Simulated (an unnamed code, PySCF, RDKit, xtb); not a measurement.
**C4H9Ag: a search for the lowest isomer**

Task: start from the formula C4H9Ag, draw up candidate structures, narrow them down in stages, and characterise the one that lies lowest at 298.15 K.

Plan: many cheap relaxations first (GFN2-xTB), then density-functional screening, relaxation at PBE0-D3(BJ)/def2-SVP, vibrations and a final energy. The numbers are computed, not measured.

3 further runs of the same task are left out: 3 set aside as unsound or not needed.

### 1 Drawing up candidates

A program enumerates the bonding patterns with one Lewis structure each (two rings at most, one unusual centre or charged pair), with their diastereomers. O–O, O–halogen and N–halogen bonds and N–N–N chains are not drawn. That gives 9 candidates.

```csv
label,SMILES,spin
c009,C[C](C)(C)[Ag],singlet
c014,CC[CH+][Ag-][CH3],singlet
c017,C[CH+][Ag-][CH2]C,singlet
c028,[CH2+][Ag-][CH](C)C,singlet
c288,CC(C)[CH2][Ag],singlet
c640,CC[C@H](C)[Ag],singlet
c718,CCC[CH2][Ag],singlet
c756,[CH3][Ag-][C+](C)C,singlet
c893,[CH2+][Ag-][CH2]CC,singlet
```

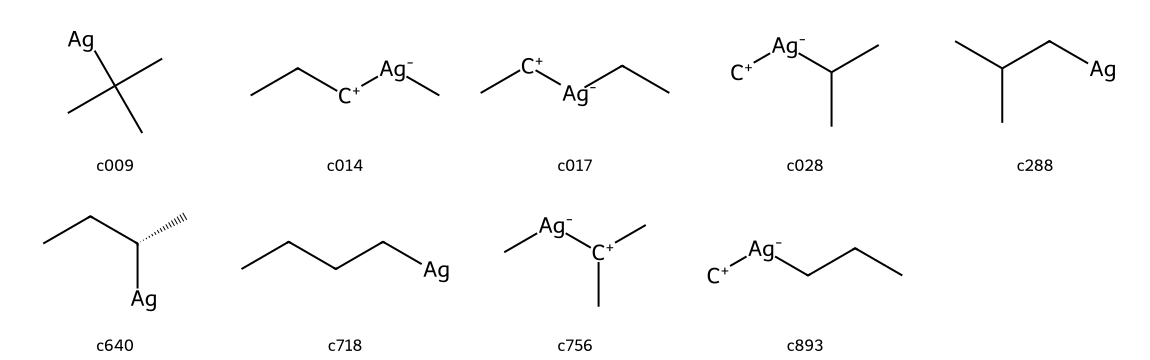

Structural formulas of the candidates.

Candidates are built by distance geometry, with a force field where one applies, in up to four conformers (letters a to d).

### 2 Cheap relaxation of all starts

All 23 starts are relaxed the same way. One of them, c756b (enumerated, embedded by distance geometry and UFF), in full:

Input file start.xyz:

```xyz
14
c756b
C     -3.352553     0.020664     0.087998
C      0.419676     0.893715     0.716657
C      0.590416     0.133903    -0.566015
C     -0.076546     0.248689     1.953017
Ag     1.481732     2.375366    -2.010450
H     -2.828178     0.956576     0.198225
H     -4.351105     0.081395     0.587982
H     -2.765210    -0.793997     0.568082
H      0.945504     0.852513    -1.399123
H      1.304650    -0.681340    -0.450611
H     -0.408061    -0.281753    -0.882988
H     -0.993929     0.749441     2.310234
H      0.733020     0.322877     2.770055
H     -0.249282    -0.809108     1.773701
```

On the command line:

```sh
xtb start.xyz --gfn 2 --opt
```

The program printed (excerpt; [...] marks lines left out):

```text
* xtb version 6.7.1
[...]
          :  # basis functions                  35          :
[...]
          :  # electrons                        36          :
[...]
          :  Hamiltonian                  GFN2-xTB          :
[...]
          :  net charge                          0          :
          :  unpaired electrons                  0          :
[...]
   *** convergence criteria satisfied after 50 iterations ***
[...]
   *** GEOMETRY OPTIMIZATION CONVERGED AFTER 64 ITERATIONS ***
[...]
   *** convergence criteria satisfied after 3 iterations ***
[...]
         ::                     SUMMARY                     ::
         :::::::::::::::::::::::::::::::::::::::::::::::::::::
         :: total energy             -16.971668355739 Eh    ::
         :: gradient norm              0.000828720171 Eh/a0 ::
         :: HOMO-LUMO gap              4.025600107734 eV    ::
         ::.................................................::
         :: SCC energy               -17.194875336372 Eh    ::
         :: -> isotropic ES            0.005517449018 Eh    ::
         :: -> anisotropic ES          0.006307451001 Eh    ::
         :: -> anisotropic XC         -0.007942714536 Eh    ::
         :: -> dispersion             -0.007542826151 Eh    ::
         :: repulsion energy           0.223206980634 Eh    ::
         :: add. restraining           0.000000000000 Eh    ::
         :: total charge              -0.000000000000 e     ::
         :::::::::::::::::::::::::::::::::::::::::::::::::::::
[...]
        18        2.0000           -0.3366944              -9.1619 (HOMO)
        19                         -0.1887563              -5.1363 (LUMO)
[...]
          | TOTAL ENERGY              -16.971668355739 Eh   |
          | GRADIENT NORM               0.000828720171 Eh/α |
          | HOMO-LUMO GAP               4.025600107734 eV   |
           -------------------------------------------------
[...]
```

### 3 The minima found

22 of the 23 relaxations converged; 3 ended on a minimum already found. 19 distinct structures remain:

| label | start | SMILES after | spin | energy (kcal/mol) | note |
| --- | --- | --- | --- | --- | --- |
| c288a | drawn | CC(C)[CH2][Ag] | singlet | 0.0 |  |
| c028a | drawn | CC(C)[CH2][Ag] | singlet | 1.2 | bonds changed |
| c718a | drawn | CCC[CH2][Ag] | singlet | 2.9 |  |
| c718d | drawn | CCC[CH2][Ag] | singlet | 3.2 |  |
| c893b | drawn | CCC[CH2][Ag] | singlet | 3.2 | bonds changed |
| c718c | drawn | CCC[CH2][Ag] | singlet | 3.5 |  |
| c718b | drawn | CCC[CH2][Ag] | singlet | 3.6 |  |
| c640a | drawn | CC[C@H](C)[Ag] | singlet | 5.4 |  |
| c640b | drawn | CC[C@H](C)[Ag] | singlet | 5.6 |  |
| c009a | drawn | C[C](C)(C)[Ag] | singlet | 5.6 |  |
| c017a | drawn | CC[C@H](C)[Ag] | singlet | 7.1 | bonds changed |
| c756b | drawn | [CH2][C]([CH3])[Ag].[CH4] ‡ | singlet | 25.6 | fell apart |
| c014a | drawn | [CH3][CH2][CH][Ag][CH3] ‡ | singlet | 60.3 |  |
| c014b | drawn | [CH3][CH2][CH][Ag][CH3] ‡ | singlet | 61.2 |  |
| c014d | drawn | [CH3][CH2][CH][Ag][CH3] ‡ | singlet | 62.9 |  |
| c017c | drawn | [CH3][CH][Ag][CH2][CH3] ‡ | singlet | 64.9 |  |
| c017b | drawn | [CH3][CH][Ag][CH2][CH3] ‡ | singlet | 65.2 |  |
| c893a | drawn | [CH2][Ag][CH2][CH2][CH3] ‡ | singlet | 66.6 |  |
| c028b | drawn | [CH2][Ag][CH]([CH3])[CH3] ‡ | singlet | 68.2 |  |

‡ marks the bonded skeleton alone, with all bonds drawn single: no Lewis structure was assigned that passes a check against the bond lengths.

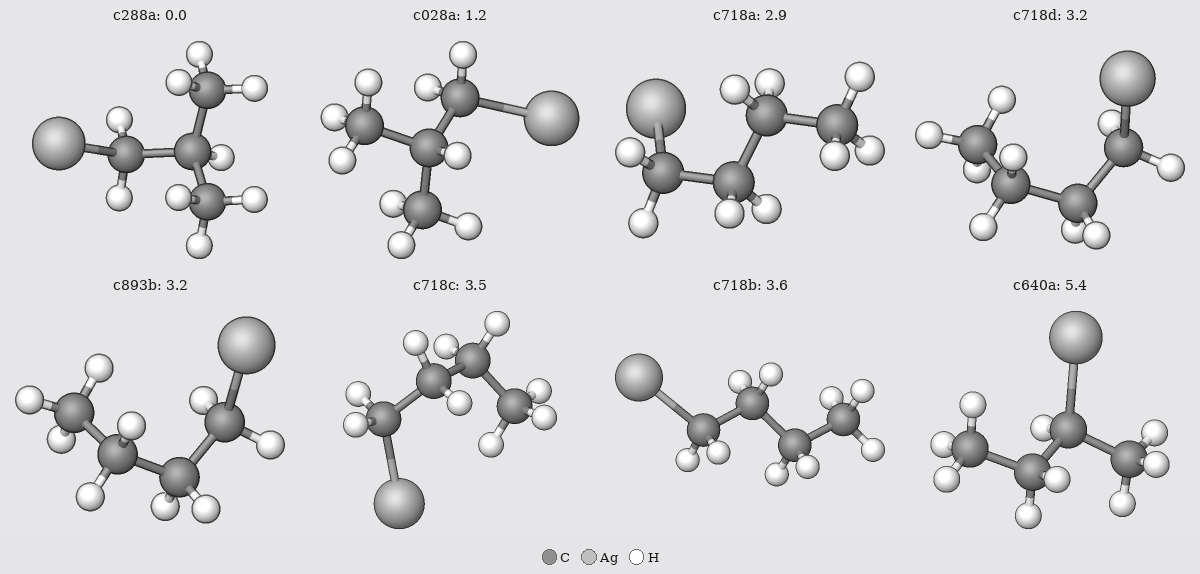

The 8 lowest minima that did not fall apart, with their GFN2-xTB energies in kcal/mol.

### 4 Second filter: single points

A choice of the minima (the low ones first, few conformers of a pattern, up to a cap) and the lowest that fell apart get a single point at r2SCAN-D4/def2-SVP on the tight-binding geometry, and one at HF/STO-3G for comparison. The lowest singlets are also tried as triplets at the same geometry (label ending in t). Within 25 kcal/mol but not screened, among others: c893b, c718c, c718b, c017a. The first, c288a:

Input file input.yaml:

```yaml
crystal:
  periodic: [false, false, false]
  atoms:
    - {symbol: C, position_ang: [-1.514693, 0.205510, -1.633476]}
    - {symbol: C, position_ang: [-0.983342, 0.765471, -0.316847]}
    - {symbol: C, position_ang: [-1.029979, -0.307035, 0.767978]}
    - {symbol: C, position_ang: [0.437244, 1.322654, -0.484242]}
    - {symbol: Ag, position_ang: [1.974480, -0.090207, -1.097817]}
    - {symbol: H, position_ang: [-0.859405, -0.600736, -1.977463]}
    - {symbol: H, position_ang: [-2.521239, -0.188194, -1.511120]}
    - {symbol: H, position_ang: [-1.535693, 0.979009, -2.397013]}
    - {symbol: H, position_ang: [-1.647916, 1.584814, -0.007994]}
    - {symbol: H, position_ang: [-0.356765, -1.126951, 0.498671]}
    - {symbol: H, position_ang: [-2.036834, -0.702424, 0.881915]}
    - {symbol: H, position_ang: [-0.707772, 0.100803, 1.722735]}
    - {symbol: H, position_ang: [0.729489, 1.782086, 0.469964]}
    - {symbol: H, position_ang: [0.389653, 2.143557, -1.212875]}
basis:
  gaussian: {orbitals: def2-SVP}
hamiltonian: {xc: r2scan, dispersion: d4}
scf: {lower_state_search: off}
```

On the command line:

```sh
dft run input.yaml --threads 2 --pin off --max-ram 4350MiB --events-out events.jsonl --progress --plain --runs-dir runs
```

The program printed (excerpt; [...] marks lines left out):

```text
Warning: RAYON_NUM_THREADS=2 ignored (pool sized by the plan → 2); use --threads N
Functional definition: r2SCAN
  name "r2SCAN"
[...]
1436 factors; their error is unknown
[...]
mean field -8288.76193913 eV, -304.6063829383 hartree, gradient 1.6e-6 eV, S^2 0.000000; 0 other end points of the search recorded, 0 dependent functions left out
reference -8288.76195547 eV, -304.6063835388 hartree; 26, 26 occupied and 106, 106 virtual orbitals, 1436 factors
Total energy: -8288.84489339 eV, -304.6094314511 hartree
Checks for a lower state left out: stability, starts, cluster_reference, orbital_swaps, neighbouring_geometries, increment
```

Wall time 4.2 s (2 threads of Intel Xeon at 2.50GHz (Skylake/Cascade Lake), shared host).

Relative energies in kcal/mol, each column from its lowest structure that stays in one piece:

```
 label                       SMILES     spin  GFN2-xTB  HF/STO-3G  r2SCAN-D4/def2-SVP
 c288a               CC(C)[CH2][Ag]  singlet       0.0        1.0                 0.0
 c028a               CC(C)[CH2][Ag]  singlet       1.2        0.0                 1.0
 c718a                 CCC[CH2][Ag]  singlet       2.9        0.5                 2.3
 c718d                 CCC[CH2][Ag]  singlet       3.2        1.5                 2.3
 c009a               C[C](C)(C)[Ag]  singlet       5.6        6.4                 2.9
 c640a               CC[C@H](C)[Ag]  singlet       5.4        4.7                 3.2
 c640b               CC[C@H](C)[Ag]  singlet       5.6        5.2                 3.5
 c756b  [CH2][C]([CH3])[Ag].[CH4] ‡  singlet      25.6       41.7                25.0
c288at               CC(C)[CH2][Ag]  triplet         –          –                50.4
c718at                 CCC[CH2][Ag]  triplet         –          –                51.5
```

‡ marks the bonded skeleton alone, with all bonds drawn single: no Lewis structure was assigned that passes a check against the bond lengths.

### 5 Refinement at PBE0-D3(BJ)/def2-SVP

6 candidates are relaxed at PBE0-D3(BJ)/def2-SVP (chosen among the lowest in one piece). The first, c288a:

Edit input.yaml of step 4 so:

```diff
@@ -1 +1,3 @@
+basis:
+  gaussian: {orbitals: def2-SVP}
 crystal:
@@ -17,5 +19,4 @@
     - {symbol: H, position_ang: [0.389653, 2.143557, -1.212875]}
-basis:
-  gaussian: {orbitals: def2-SVP}
-hamiltonian: {xc: r2scan, dispersion: d4}
-scf: {lower_state_search: off}
+relax: {f_tol: 0.003}
+hamiltonian: {xc: pbe0, dispersion: d3bj}
+scf: {lower_state_search: "off"}
```

On the command line:

```sh
dft run input.yaml --threads 2 --pin off --max-ram 4350MiB --events-out events.jsonl --progress --plain --runs-dir runs
```

The program printed (excerpt; [...] marks lines left out):

```text
Warning: RAYON_NUM_THREADS=2 ignored (pool sized by the plan → 2); use --threads N
[...]
Functional definition: PBE0
  name "PBE0"
[...]
1534 factors; integrals over basis functions are off by at most 2.8e-4 eV
[...]
mean field -8284.75134841 eV, -304.4589964478 hartree, gradient 3.2e-6 eV, S^2 0.000000; 0 other end points of the search recorded, 0 dependent functions left out
[...]
Atom 10 at    -2.048304    -0.685681     0.925999 Å, force    -0.001794    -0.000146     0.000335 eV/Å
Atom 11 at    -0.653677     0.078283     1.730028 Å, force     0.001243     0.001003     0.000197 eV/Å
Atom 12 at     0.772832     1.787216     0.479440 Å, force    -0.000786     0.001116     0.000927 eV/Å
Atom 13 at     0.426508     2.154235    -1.236292 Å, force    -0.001007     0.001458    -0.000231 eV/Å
Dipole moment:     0.211648    -0.167968    -0.078734 e Å
Checks for a lower state left out: stability, starts, cluster_reference, orbital_swaps, neighbouring_geometries, increment
```

Wall time 44 s (2 threads of Intel Xeon at 2.50GHz (Skylake/Cascade Lake), shared host).

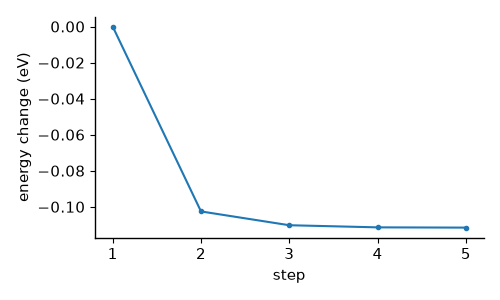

Energy along the run, all evaluated steps.

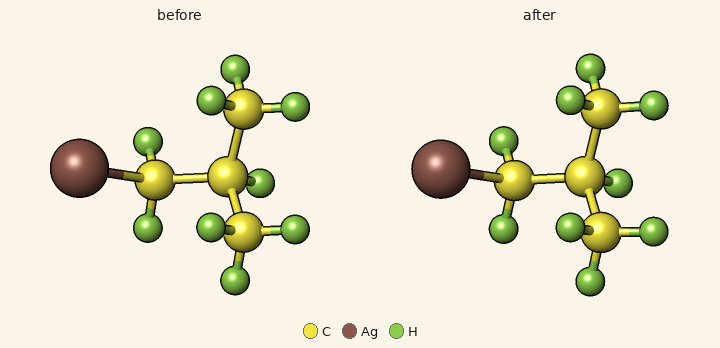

Before and after, at one scale.

After the run. Bond lengths: C1–C2 1.523 Å, C2–C3 1.523 Å, C2–C4 1.517 Å, C4–Ag5 2.114 Å, C1–H6 1.105 Å, C1–H7 1.102 Å, C1–H8 1.101 Å, C2–H9 1.111 Å, C3–H10 1.105 Å, C3–H11 1.102 Å, C3–H12 1.101 Å, C4–H13 1.101 Å, C4–H14 1.101 Å. Some angles: C1–C2–C3 111.1°, C1–C2–C4 112.6°, C3–C2–C4 112.6°, C2–C4–Ag5 113.7°, C1–C2–H9 106.9°, C3–C2–H9 106.9°, C4–C2–H9 106.2°, C2–C1–H6 110.2°, C2–C1–H7 111.6°, C2–C1–H8 111.5°.

### 6 After refinement

```
label     spin  r2SCAN-D4/def2-SVP (kcal/mol)  PBE0-D3(BJ)/def2-SVP, relaxed (kcal/mol)  time
c288a  singlet                            0.0                                       0.0  44 s
c028a  singlet                            1.0                                       1.5  52 s
c718d  singlet                            2.3                                       2.0  53 s
c718a  singlet                            2.3                                       2.1  66 s
c640a  singlet                            3.2                                       3.0  66 s
c009a  singlet                            2.9                                       3.2  54 s
```

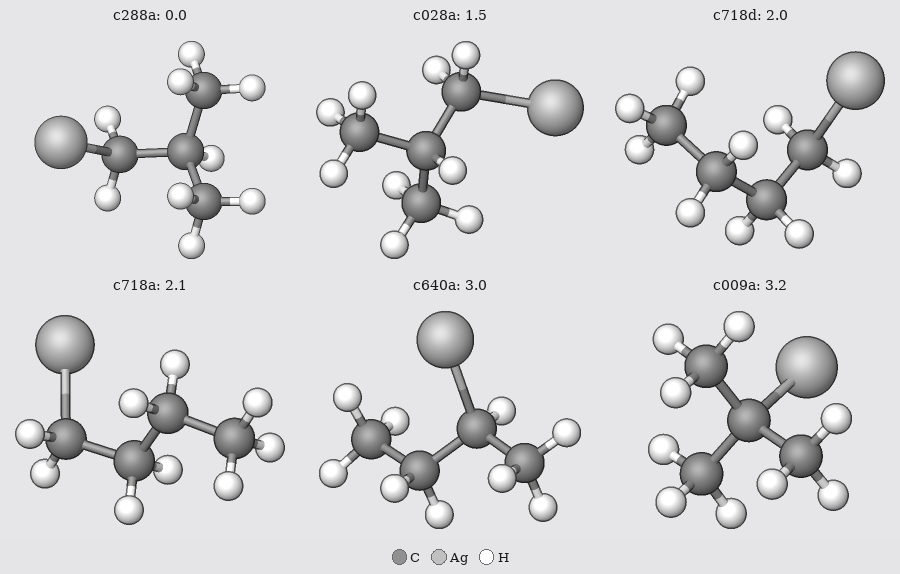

The relaxed structures, with energies at PBE0-D3(BJ)/def2-SVP in kcal/mol.

### 7 Vibrations and thermal terms

The lowest few in one piece go on as finalists (c640a, c009a drop out). Harmonic vibrations at PBE0-D3(BJ)/def2-SVP test each finalist and give the zero-point energy and the thermal terms. The first, c288a:

Input file input.yaml:

```yaml
crystal:
  periodic: [false, false, false]
  atoms:
    - {symbol: C, position_ang: [-1.508961, 0.199882, -1.640916]}
    - {symbol: C, position_ang: [-0.970321, 0.743704, -0.324013]}
    - {symbol: C, position_ang: [-1.022785, -0.314834, 0.769988]}
    - {symbol: C, position_ang: [0.406465, 1.364559, -0.469098]}
    - {symbol: Ag, position_ang: [1.898944, -0.009042, -1.064337]}
    - {symbol: H, position_ang: [-0.888361, -0.646091, -1.986301]}
    - {symbol: H, position_ang: [-2.545128, -0.159516, -1.537245]}
    - {symbol: H, position_ang: [-1.492439, 0.966559, -2.431099]}
    - {symbol: H, position_ang: [-1.650319, 1.565329, -0.011458]}
    - {symbol: H, position_ang: [-0.387226, -1.176246, 0.497720]}
    - {symbol: H, position_ang: [-2.048304, -0.685681, 0.925999]}
    - {symbol: H, position_ang: [-0.653677, 0.078283, 1.730028]}
    - {symbol: H, position_ang: [0.772832, 1.787216, 0.479440]}
    - {symbol: H, position_ang: [0.426508, 2.154235, -1.236292]}
basis:
  gaussian: {orbitals: def2-SVP}
hamiltonian: {xc: pbe0, dispersion: d3bj}
scf: {lower_state_search: off}
phonons: {}
```

On the command line:

```sh
dft run input.yaml --threads 2 --pin off --max-ram 4350MiB --events-out events.jsonl --progress --plain --runs-dir runs
```

The program printed (excerpt; [...] marks lines left out):

```text
Warning: RAYON_NUM_THREADS=2 ignored (pool sized by the plan → 2); use --threads N
[... 2 set-up lines as earlier in the session ...]
[...]
1534 factors; integrals over basis functions are off by at most 3.0e-4 eV
[...]
mean field -8284.86106157 eV, -304.4630283321 hartree, gradient 6.3e-6 eV, S^2 0.000000; 0 other end points of the search recorded, 0 dependent functions left out
[...]
Atom 13 at     0.426508     2.154235    -1.236292 Å, force    -0.000987     0.001475    -0.000218 eV/Å
Dipole moment:     0.211648    -0.167967    -0.078733 e Å
Vibrations: 87.11 123.62 247.19 264.59 360.43 370.79 402.08 550.22 686.69 821.15 921.30 966.97 993.17 1000.86 1019.68 1134.09 1201.31 1208.01 1311.53 1334.89 1386.60 1389.74 1429.59 1452.18 1453.91 1466.37 1477.40 2975.87 3031.08 3034.71 3080.73 3121.46 3125.25 3143.94 3145.20 3150.76 [...]
Checks for a lower state left out: stability, starts, cluster_reference, orbital_swaps, neighbouring_geometries, increment
```

Run time: 12 min. Hardware: 2 threads of Intel Xeon at 2.50GHz (Skylake/Cascade Lake), shared host.

### 8 Thermal terms of the finalists

At 298.15 K and 1 atm, ideal gas, rigid rotor and harmonic oscillator:

| label | SMILES | spin | point group | lowest mode (cm⁻¹) | zero-point (kcal/mol) | G − E (kcal/mol) |
| --- | --- | --- | --- | --- | --- | --- |
| c288a | CC(C)[CH2][Ag] | singlet | Cs | 87 | 75.6 | 55.4 |
| c028a | CC(C)[CH2][Ag] | singlet | C1 | 86 | 75.7 | 55.0 |
| c718d | CCC[CH2][Ag] | singlet | C1 | 60 | 76.1 | 55.3 |
| c718a | CCC[CH2][Ag] | singlet | C1 | 83 | 75.9 | 55.0 |

Chiral structures get −RT ln 2 for their mirror image.

### 9 Energies at the top level

Single points at CCSD(T)/def2-SVP + MP2/def2-TZVPP - MP2/def2-SVP on the refined geometries decide the order.

c288a, CCSD(T)/def2-SVP:

Edit input.yaml of step 7 so:

```diff
@@ -18,5 +18,6 @@
 basis:
-  gaussian: {orbitals: def2-SVP}
-hamiltonian: {xc: pbe0, dispersion: d3bj}
-scf: {lower_state_search: off}
-phonons: {}
+  gaussian:
+    orbitals: def2-SVP
+correlation:
+  method: ccsd_t
+  frozen_orbitals: {C: 1, Ag: 0, H: 0}
```

On the command line:

```sh
dft run input.yaml --threads 2 --pin off --max-ram 4350MiB --events-out events.jsonl --progress --plain --runs-dir runs
```

The program printed (excerpt; [...] marks lines left out):

```text
Warning: RAYON_NUM_THREADS=2 ignored (pool sized by the plan → 2); use --threads N
Functional definition: HF
  name "HF"
[...]
1385 factors; integrals over basis functions are off by at most 1.3e-3 eV
[...]
mean field -8235.30381010 eV, -302.6418329319 hartree, gradient 3.5e-6 eV, S^2 0.000000; 0 other end points of the search recorded, 0 dependent functions left out
4 core orbitals not correlated: weight in the atoms' cores, before any rotation towards them, 1.000 or more for the frozen orbitals, at most 0.000 for the correlated occupied ones
reference -8235.30381010 eV, -302.6418329319 hartree; 22, 22 occupied and 106, 106 virtual orbitals, 1385 factors
second order -25.69705830 eV of doubles, -0.00000000 eV of singles
cycle   1  -25.84091365 eV  change   -1.4e-1 eV  update   1.4e-1
[...]
cycle  12  -26.66749414 eV  change   -3.1e-5 eV  update   9.1e-6
perturbative correction -0.87657947 eV, -0.0322137015 hartree
Total energy: -8262.84788372 eV, -303.6540589672 hartree
```

It took 83 s on 2 threads of Intel Xeon at 2.50GHz (Skylake/Cascade Lake), shared host; peak memory 1.2 GiB.

### 10 c288a at MP2/def2-TZVPP

Edit input.yaml of step 9 so:

```diff
@@ -1 +1,4 @@
+basis:
+  gaussian:
+    orbitals: def2-TZVPP
 crystal:
@@ -17,7 +20,4 @@
     - {symbol: H, position_ang: [0.426508, 2.154235, -1.236292]}
-basis:
-  gaussian:
-    orbitals: def2-SVP
 correlation:
-  method: ccsd_t
+  method: mp2
   frozen_orbitals: {C: 1, Ag: 0, H: 0}
```

On the command line:

```sh
dft run input.yaml --threads 2 --pin off --max-ram 4350MiB --events-out events.jsonl --progress --plain --runs-dir runs
```

The program printed (excerpt; [...] marks lines left out):

```text
Warning: RAYON_NUM_THREADS=2 ignored (pool sized by the plan → 2); use --threads N
[... 2 set-up lines as earlier in the session ...]
[...]
1833 factors; integrals over basis functions are off by at most 1.0e-3 eV
[...]
mean field -8240.81610618 eV, -302.8444060764 hartree, gradient 3.8e-6 eV, S^2 0.000000; 0 other end points of the search recorded, 0 dependent functions left out
4 core orbitals not correlated: weight in the atoms' cores, before any rotation towards them, 1.000 or more for the frozen orbitals, at most 0.000 for the correlated occupied ones
reference -8240.81610618 eV, -302.8444060764 hartree; 22, 22 occupied and 280, 280 virtual orbitals, 1833 factors
second order -38.41331261 eV of doubles, -0.00000000 eV of singles
Total energy: -8279.22941879 eV, -304.2560692773 hartree
```

Run time: 26 s. Hardware: 2 threads of Intel Xeon at 2.50GHz (Skylake/Cascade Lake), shared host; peak memory 0.99 GiB.

[end of part 1 of 2]
